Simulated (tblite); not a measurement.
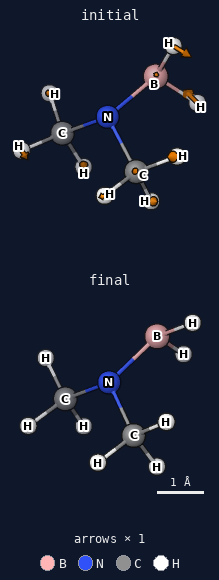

The structure of C$_{2}$H$_{8}$BN (charge −1, multiplicity 2) before (top) and after (bottom) a relaxation, at one scale. The orange arrows give the displacements, at their true length.

A ball-and-stick model, seen from a free direction.

Theory: tblite, GFN2-xTB geometry optimisation, gas phase. 

### Summarise the run.

The atom that moves furthest after the best rigid fit is an H atom (0.69 Å). Largest moves by element: H 0.69 Å, C 0.15 Å, B 0.12 Å, N 0.04 Å. Among the contacts that change: B–H 1.186 → 1.253 Å, B–N 1.506 → 1.564 Å, C–H 1.123 → 1.090 Å, B–H 1.203 → 1.234 Å. Bond angles that change, for instance: N–C–H 106.6° → 114.2°, H–C–H 113.0° → 106.2°, B–N–C 108.3° → 114.9°. Among other motions, groups turn about B–N by about 35°. After 63 geometry steps the energy has fallen by 8.85 kcal/mol.

Timing: the GFN2-xTB geometry optimisation behind this (12 atoms in its input) needed 0.22 s of wall time on one thread of Arm Neoverse V1, with a peak memory of 0.17 GiB. The host was shared with other jobs, which can slow a run.
